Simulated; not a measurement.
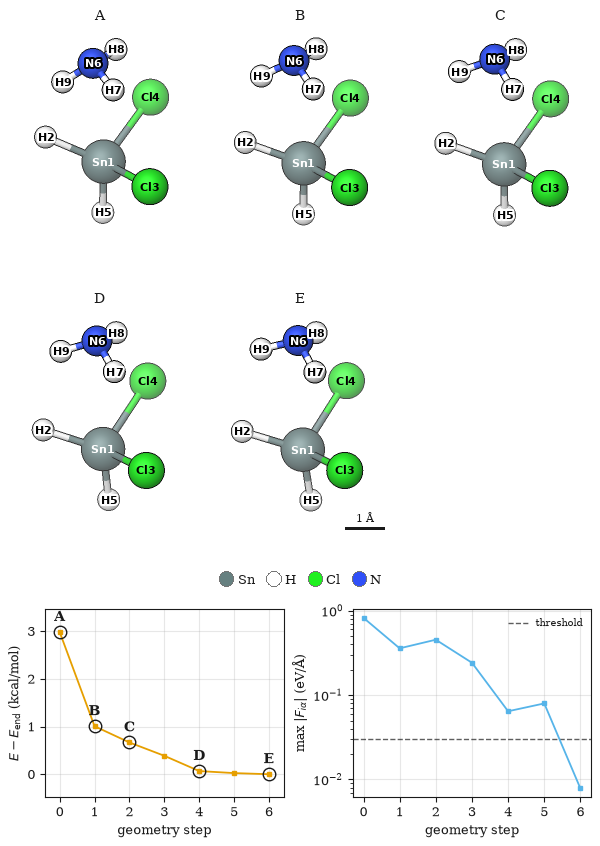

Frames of a relaxation of SnNH₅Cl₂, marked on the history of the run. The picture is a ball-and-stick view, seen from a free direction.

The run was meant to prepare an end point of a later path (reaction) calculation, from a guessed geometry; whether the relaxed structure still is that end point isn't judged here.

These are results of RKS CAM-B3LYP-D4/def2-SVP, not measurements.

Input
```yaml
crystal:
  periodic: [false, false, false]
  atoms:
    - { symbol: Sn, position_ang: [-0.093784, -0.208379, -0.036114] }
    - { symbol: H, position_ang: [-0.065368, -0.04717, 1.682046] }
    - { symbol: Cl, position_ang: [2.10552, -0.31881, -0.834011] }
    - { symbol: Cl, position_ang: [-1.068156, 1.70725, -0.965439] }
    - { symbol: H, position_ang: [-0.918638, -1.546189, -0.683116] }
    - { symbol: "N", position_ang: [1.434249, 2.279208, 1.511006] }
    - { symbol: H, position_ang: [2.162686, 1.822251, 0.964583] }
    - { symbol: H, position_ang: [0.813963, 2.763306, 0.864138] }
    - { symbol: H, position_ang: [0.882828, 1.538234, 1.979207] }
basis:
  gaussian: { orbitals: def2-SVP }
hamiltonian:
  xc: cam_b3lyp
  dispersion: d4
relax:
  f_tol: 0.03
  max_steps: 50
```

Launched with:
```bash
dft run input.yaml --threads 4 --pin off --max-ram 5120MiB --backend cpu --events-out ev --progress --plain --runs-dir out
```

**What happens along the run?**

The atom that moves furthest after the best rigid fit is H9 (0.56 Å). By element the largest moves are H 0.56 Å, N 0.24 Å, Sn 0.17 Å, Cl 0.14 Å. Near-neighbour distances that change, for instance: Sn1–H2 1.726 → 1.695 Å, N6–H9 1.036 → 1.017 Å. Over 6 geometry steps the energy falls by 2.98 kcal/mol. The largest force component goes from 0.82 to 0.0078 eV/Å. The run took 15 s on 4 threads of Arm Neoverse V1 (shared host), peak memory 0.29 GiB. From step 0 to 1: H9 moves most (0.20 Å), energy −1.98 kcal/mol. From step 1 to 2: H9 moves most (0.16 Å), energy −0.34 kcal/mol. From step 2 to 4: H2 moves most (0.14 Å), energy −0.60 kcal/mol. From step 4 to 6: H9 moves most (0.08 Å), energy −0.07 kcal/mol.

```csv
step,"E − E(0), kcal/mol","largest force component, eV/Å"
0,0.00,0.8238
1,-1.98,0.3584
2,-2.32,0.4535
3,-2.60,0.2418
4,-2.92,0.0644
5,-2.96,0.0797
6,-2.98,0.0078
```
